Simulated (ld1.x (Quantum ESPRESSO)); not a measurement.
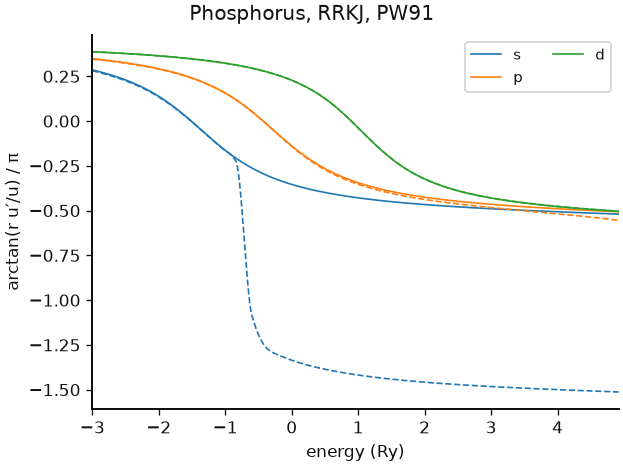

Figure 1. Unwrapped phase arctan(r u′/u) in units of π against energy, all-electron (solid) and pseudo (dashed); the pseudo phase is matched to the all-electron one at the reference energy. Here u = r R(r). A near-vertical step is a level narrower than the spacing of the points behind the curves.

- Ghost states: Going away from the reference energies, the phases part by more than π/2 in: s at about -0.7 Ry (above its reference energy, pseudo phase lower). Such a step is either a state that only one of the two atoms has or an ordinary level shifted in energy. The separate test gives: no ghost state below the valence levels in the s, p, d, f channels.
- Range over which the phases agree within 0.05 rad: s: up to about -0.9 Ry; p: up to about 2.7 Ry; d: over the whole range drawn.
- First channel to depart above its reference energy: the s channel: its phase error passes 0.05 rad 0.5 Ry above its reference energy, against 3.4 Ry for p.

**P: pseudopotential generation (part 1 of 2)**

- system: phosphorus (P, Z = 15), core [Ne], reference valence 3s2 3p2.5 (an ion of charge +0.5), valence charge 5.
- method: RRKJ potential, PW91, non-relativistic, made with ld1.x (Quantum ESPRESSO) 7.5

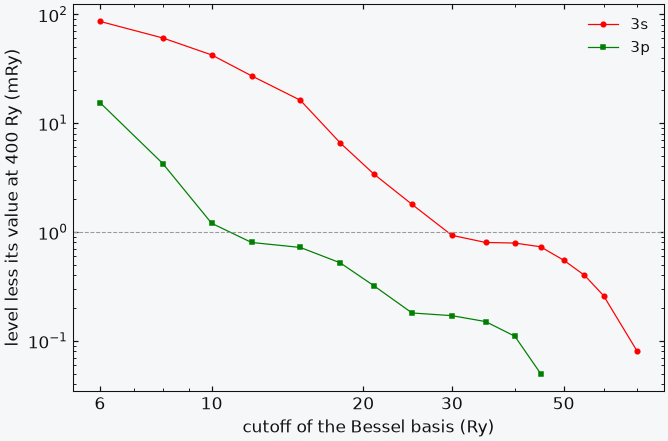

Figure 2. The pseudo-atom Hamiltonian at the reference potential is diagonalised in spherical Bessel functions (20 bohr box) up to the cutoff. Curves: distance of each valence level from its value at 400 Ry.

- Cutoffs from which each level stays within 1 mRy: 3s: 30 Ry; 3p: 12 Ry.
- Hardest occupied shell: 3s: its level needs 30 Ry to come within 1 mRy, against 12 Ry for 3p.
- Cutoffs for 10 and 1 mRy in the occupation-weighted sum of levels: 21 Ry and 55 Ry, on the ladder of cutoffs that was run.

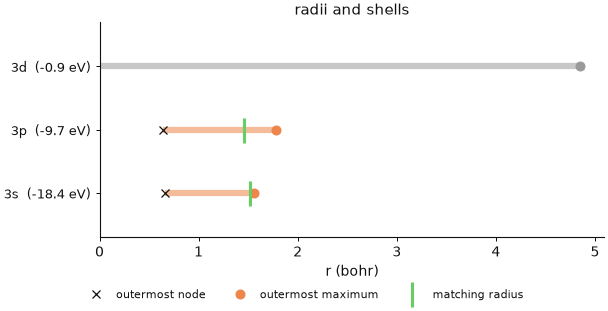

Figure 3. Outer shells of the all-electron reference atom: each bar runs from the outermost node (or the nucleus) to the outermost maximum of u(r); the tick is the radius chosen for the pseudo-wave. Shells without a tick have no pseudo-wave of their own. Levels, nodes and maxima are from ld1.x, non-relativistic.

- Radii against the shells: 3s: 1.52 bohr, between node and maximum; 3p: 1.46 bohr, between node and maximum.

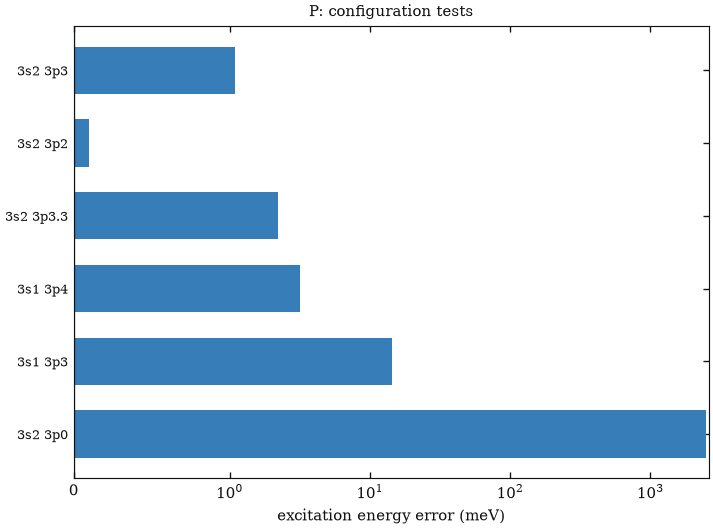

Figure 4. Errors, all-electron minus pseudo, of the energies of valence configurations relative to the unpolarised reference 3s2 3p2.5. Not all tests gave a result: 1 of 7 tests not solved.

- Worst configuration: 3s2 3p0 (charge +3): the error is +2472 meV on an all-electron energy of +55.04 eV relative to the reference, or 4.5 %.
- Configurations within 10 meV and within 50 meV: 4 and 5 of 6.
- Errors in meV: 3s2 3p3: +1.1; 3s2 3p2: +0.1; 3s2 3p3.3: +2.2; 3s1 3p4: +3.2; 3s1 3p3: +14; 3s2 3p0: +2472.

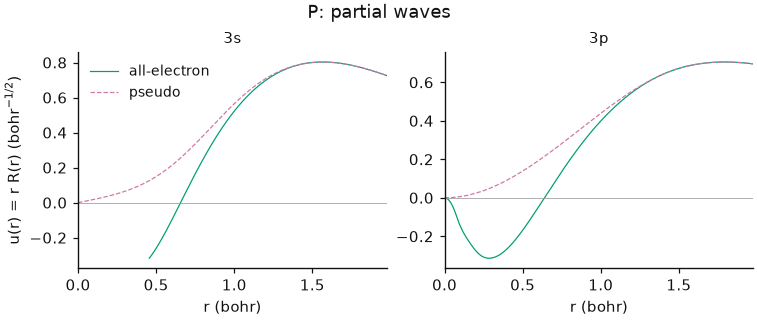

Figure 5. All-electron valence functions (solid) with their pseudo partners (dashed). The innermost oscillations of some all-electron curves aren't drawn. Reference configuration 3s2 3p2.5.

- Matching radii: 3s at 1.52 bohr; 3p at 1.46 bohr. The curves merge smoothly, so the plot gives these only roughly.
- Nodes of the pseudo-waves: 3s has no node; 3p has no node.
- Cutoffs needed: 21 Ry (loose) and 55 Ry (tight), as the cutoffs, on a coarse ladder, from which the occupation-weighted sum of valence levels, in a spherical-Bessel basis at the reference potential, stays within 10 and 1 mRy of its value at 400 Ry.

Input and output of the run follow.

Input file:
```
 &input
   title='P', zed=15., rel=0, dft='PW91', iswitch=3,
   config='[Ne] 3s2 3p2.5 3d-2',
   nld=3, rlderiv=1.65, eminld=-3.0, emaxld=5.0, deld=0.02
 /
 &inputp
   pseudotype=2, tm=.false., rho0=0.005, lloc=2,
   nlcc=.false.,
   file_pseudopw='P.UPF', file_wfcaegen='ae.wfc', file_wfcncgen='nc.wfc', file_beta='beta', file_chi='chi'
 /
3
3S  1  0   2.00   0.00  1.52  1.52  0.0
3P  2  1   2.50   0.00  1.46  1.46  0.0
3D  3  2  -2.00   0.10  1.26  1.26  0.0
 &test
   configts(1)='3s2 3p2.5'
 /
```

Input of the test run:
```
 &input
   title='P', zed=15., rel=0, dft='PW91', iswitch=2,
   config='[Ne] 3s2 3p2.5 3d-2'
 /
 &test
   file_pseudo='P.UPF', nconf=8,
   configts(1)='3s2 3p2.5',
   configts(2)='3s2 3p3',
   configts(3)='3s2 3p2',
   configts(4)='3s2 3p1',
   configts(5)='3s2 3p3.3',
   configts(6)='3s1 3p4',
   configts(7)='3s1 3p3',
   configts(8)='3s2 3p0'
 /
```

Launched with:
```bash
ld1.x < P.in > P.out
```

Output:
```
     Program LD1 v.7.5
     --------------------------- All-electron run ----------------------------

     P

     atomic number is 15.00
     dft =PW91   lsd =0 sic =0 latt =0  beta=0.20 tr2=1.0E-14
     Exchange-correlation= PW91
                           (   1   4   2   2   0   0   0)
     mesh =1147 r(mesh) = 101.18493 a.u. xmin = -7.00 dx = 0.01250
     1 Ry =  13.60569312 eV

     n l     nl                  e(Ry)          e(Ha)          e(eV)
     1 0     1S 1( 2.00)      -153.1546       -76.5773     -2083.7742
     2 0     2S 1( 2.00)       -13.0932        -6.5466      -178.1422
     2 1     2P 1( 6.00)        -9.5336        -4.7668      -129.7106
     3 0     3S 1( 2.00)        -1.3526        -0.6763       -18.4030
     3 1     3P 1( 2.50)        -0.7146        -0.3573        -9.7230

     final scf error:  7.7E-15 reached in  27 iterations

     Etot =    -682.107939 Ry,    -341.053969 Ha,   -9280.551293 eV

     Ekin =     681.153838 Ry,     340.576919 Ha,    9267.570091 eV
     Encl =   -1618.657409 Ry,    -809.328705 Ha,  -22022.955981 eV
     Eh   =     301.286169 Ry,     150.643085 Ha,    4099.207158 eV
     Exc  =     -45.890537 Ry,     -22.945268 Ha,    -624.372561 eV

     normalization and overlap integrals

     s(1S/1S) =  1.000000  <r> =   0.1040  <r2> =    0.0145  r(max) =   0.0684
     s(2S/2S) =  1.000000  <r> =   0.5217  <r2> =    0.3245  r(max) =   0.4187
     s(2P/2P) =  1.000000  <r> =   0.4856  <r2> =    0.2960  r(max) =   0.3559
     s(3S/3S) =  1.000000  <r> =   1.8620  <r2> =    4.0182  r(max) =   1.5557
     s(3P/3P) =  1.000000  <r> =   2.2412  <r2> =    5.9695  r(max) =   1.7851

     ------------------------ End of All-electron run ------------------------

     --------------------- Generating NC pseudopotential ---------------------

      Generating local pot.: lloc=2, matching radius rcloc =   1.2600

      Wfc   3S  rcut= 1.517  Estimated cut-off energy=       19.08 Ry
      Using 4 Bessel functions for this wfc, rho(0) = 0.005
      This function has    0 nodes for 0 < r <    1.517

      Wfc   3P  rcut= 1.443  Estimated cut-off energy=       82.01 Ry
      This function has    0 nodes for 0 < r <    1.443

     ------------------- End of pseudopotential generation -------------------

     --------------------------- All-electron run ----------------------------

     P

     atomic number is 15.00
     dft =PW91   lsd =0 sic =0 latt =0  beta=0.20 tr2=1.0E-14
     Exchange-correlation= PW91
                           (   1   4   2   2   0   0   0)
     mesh =1147 r(mesh) = 101.18493 a.u. xmin = -7.00 dx = 0.01250
     1 Ry =  13.60569312 eV

     n l     nl                  e(Ry)          e(Ha)          e(eV)
     1 0     1S 1( 2.00)      -153.1546       -76.5773     -2083.7742
     2 0     2S 1( 2.00)       -13.0932        -6.5466      -178.1422
     2 1     2P 1( 6.00)        -9.5336        -4.7668      -129.7106
     3 0     3S 1( 2.00)        -1.3526        -0.6763       -18.4030
     3 1     3P 1( 2.50)        -0.7146        -0.3573        -9.7230

     final scf error:  7.7E-15 reached in  27 iterations

     Etot =    -682.107939 Ry,    -341.053969 Ha,   -9280.551293 eV

     Ekin =     681.153838 Ry,     340.576919 Ha,    9267.570091 eV
     Encl =   -1618.657409 Ry,    -809.328705 Ha,  -22022.955981 eV
     Eh   =     301.286169 Ry,     150.643085 Ha,    4099.207158 eV
     Exc  =     -45.890537 Ry,     -22.945268 Ha,    -624.372561 eV

     normalization and overlap integrals

     s(1S/1S) =  1.000000  <r> =   0.1040  <r2> =    0.0145  r(max) =   0.0684
     s(2S/2S) =  1.000000  <r> =   0.5217  <r2> =    0.3245  r(max) =   0.4187
     s(2P/2P) =  1.000000  <r> =   0.4856  <r2> =    0.2960  r(max) =   0.3559
     s(3S/3S) =  1.000000  <r> =   1.8620  <r2> =    4.0182  r(max) =   1.5557
     s(3P/3P) =  1.000000  <r> =   2.2412  <r2> =    5.9695  r(max) =   1.7851

     ------------------------ End of All-electron run ------------------------

     Computing logarithmic derivative in   1.64579
     Message from routine run_pseudo:
     Warning: convergence not achieved
     Computing logarithmic derivative in   1.64579
     Computing the partial wave expansion
     R is outside the sphere for l=    0 j= 0.00
     R is outside the sphere for l=    1 j= 0.00
       no projector for channel:   2

     ---------------------- Testing the pseudopotential ----------------------

     P

     atomic number is 15.00   valence charge is  5.00
     dft =PW91   lsd =0 sic =0 latt =0  beta=0.20 tr2=1.0E-14
     mesh =1147 r(mesh) = 101.18493 xmin = -7.00 dx = 0.01250

     n l     nl             e AE (Ry)        e PS (Ry)    De AE-PS (Ry)
     1 0     3S   1( 2.00)       -1.35259       -1.35259        0.00000
     2 1     3P   1( 2.50)       -0.71463       -0.71463        0.00000

     eps = 2.0E-11  iter =201

     Etot =    -682.107939 Ry,    -341.053969 Ha,   -9280.551293 eV
     Etotps =   -12.524204 Ry,      -6.262102 Ha,    -170.400475 eV

     Ekin =       4.397112 Ry,       2.198556 Ha,      59.825752 eV
     Encl =     -25.915107 Ry,     -12.957553 Ha,    -352.592990 eV
     Ehrt =       8.825271 Ry,       4.412635 Ha,     120.073924 eV
     Ecxc =      -2.722306 Ry,      -1.361153 Ha,     -37.038866 eV
     Epseu=       2.890827 Ry,       1.445413 Ha,      39.331705 eV

     ---------------------- End of pseudopotential test ----------------------
```

Output of the test run (extracts):
```
     ---------------------- Testing the pseudopotential ----------------------

     P

     atomic number is 15.00   valence charge is  5.00
     dft =PW91   lsd =0 sic =0 latt =0  beta=0.20 tr2=1.0E-14
     mesh =1147 r(mesh) = 101.18493 xmin = -7.00 dx = 0.01250

     n l     nl             e AE (Ry)        e PS (Ry)    De AE-PS (Ry)
     1 0     3S   1( 2.00)       -1.35259       -1.35259        0.00000
     2 1     3P   1( 2.50)       -0.71463       -0.71463        0.00000

     eps = 1.7E-11  iter =201

     Etot =    -682.107939 Ry,    -341.053969 Ha,   -9280.551293 eV
     Etotps =   -12.524204 Ry,      -6.262102 Ha,    -170.400475 eV

     Ekin =       4.397112 Ry,       2.198556 Ha,      59.825752 eV
     Encl =     -25.915107 Ry,     -12.957553 Ha,    -352.592990 eV
     Ehrt =       8.825271 Ry,       4.412635 Ha,     120.073924 eV
     Ecxc =      -2.722306 Ry,      -1.361153 Ha,     -37.038866 eV
     Epseu=       2.890827 Ry,       1.445413 Ha,      39.331705 eV

     ---------------------- End of pseudopotential test ----------------------

     ---------------------- Testing the pseudopotential ----------------------

     P

     atomic number is 15.00   valence charge is  5.00
     dft =PW91   lsd =0 sic =0 latt =0  beta=0.20 tr2=1.0E-14
     mesh =1147 r(mesh) = 101.18493 xmin = -7.00 dx = 0.01250

     n l     nl             e AE (Ry)        e PS (Ry)    De AE-PS (Ry)
     1 0     3S   1( 2.00)       -1.02468       -1.02526        0.00058
     2 1     3P   1( 3.00)       -0.40855       -0.40881        0.00027

     eps = 6.3E-12  iter =201

     Etot =    -682.387418 Ry,    -341.193709 Ha,   -9284.353796 eV
     Etotps =   -12.803762 Ry,      -6.401881 Ha,    -174.204060 eV
     dEtot_ae =      -0.279479 Ry
     dEtot_ps =      -0.279558 Ry,   Delta E=       0.000080 Ry

     Ekin =       4.637655 Ry,       2.318828 Ha,      63.098513 eV
     Encl =     -27.713128 Ry,     -13.856564 Ha,    -377.056316 eV
     Ehrt =      10.396288 Ry,       5.198144 Ha,     141.448698 eV
     Ecxc =      -2.979051 Ry,      -1.489525 Ha,     -40.532049 eV
     Epseu=       2.854474 Ry,       1.427237 Ha,      38.837093 eV

     ---------------------- End of pseudopotential test ----------------------

     ---------------------- Testing the pseudopotential ----------------------

     P

     atomic number is 15.00   valence charge is  5.00
     dft =PW91   lsd =0 sic =0 latt =0  beta=0.20 tr2=1.0E-14
     mesh =1147 r(mesh) = 101.18493 xmin = -7.00 dx = 0.01250

     n l     nl             e AE (Ry)        e PS (Ry)    De AE-PS (Ry)
     1 0     3S   1( 2.00)       -1.70968       -1.70611       -0.00357
     2 1     3P   1( 2.00)       -1.04952       -1.04689       -0.00263

     eps = 6.8E-11  iter =201

     Etot =    -681.668003 Ry,    -340.834002 Ha,   -9274.565664 eV
     Etotps =   -12.084275 Ry,      -6.042138 Ha,    -164.414942 eV
     dEtot_ae =       0.439936 Ry
     dEtot_ps =       0.439929 Ry,   Delta E=       0.000007 Ry

     Ekin =       3.972312 Ry,       1.986156 Ha,      54.046058 eV
     Encl =     -24.132043 Ry,     -12.066022 Ha,    -328.333178 eV
     Ehrt =       7.286531 Ry,       3.643265 Ha,      99.138299 eV
     Ecxc =      -2.433219 Ry,      -1.216610 Ha,     -33.105635 eV
     Epseu=       3.222145 Ry,       1.611072 Ha,      43.839514 eV
```

(Continued in part 2.) Outcome of the run: generated, with a spurious state above the valence levels.

Cost: the calculation behind this took 3.8 s of wall time on one thread (processor not recorded).
